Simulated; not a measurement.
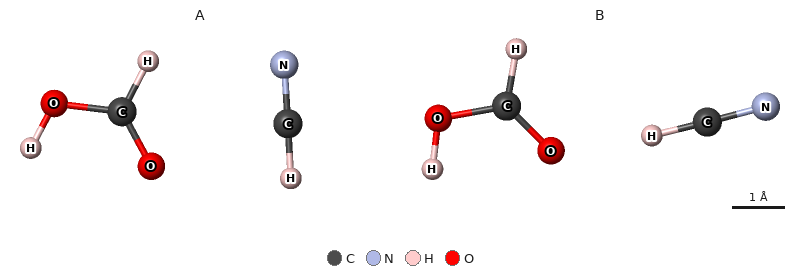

Two geometries of C2H3NO2 (coarse preliminary run), drawn at one scale. One is the start of a relaxation, the other its converged end. A ball-and-stick model, seen at a tilt.

Level of theory: RKS PBE-D4/def2-SVP. Set-up: force threshold 0.03 eV/Å; at most 250 steps.

### Which of the two is the end point?

Structure B is the relaxed one. The N atom moves most after the best rigid fit: 1.77 Å. By element the largest moves are N 1.77 Å, H 1.12 Å, O 0.42 Å, C 0.38 Å. Some distances before and after: C–H 1.057 → 1.101 Å, C–N 1.139 → 1.168 Å, C–O 1.196 → 1.216 Å, C–O 1.319 → 1.338 Å. Bond angles that change, for instance: C–O–H 110.9° → 106.8°. The energy falls by 0.224 eV in 26 accepted moves (31 points after the start). The largest force component goes from 3.3 to 0.022 eV/Å. The line search rejected the trial steps at points 6, 10, 17, 21, 24 of the run, counted from 0. The forces were under the threshold at step 23 (counted from 0), but the run went on from there.

Limits of the set-up: the start holds two separate molecules, 2.6 Å apart at their closest, whose relative position is a soft coordinate.

Time and hardware: the run behind this (8 atoms in its input) took 20 s on 4 threads of Arm Neoverse V2. Launch command: `dft run in.yaml --threads 4 --pin off --events-out ev --progress --plain --max-ram 9574MiB`. The host was shared, so the time is rough. The program was a development build.
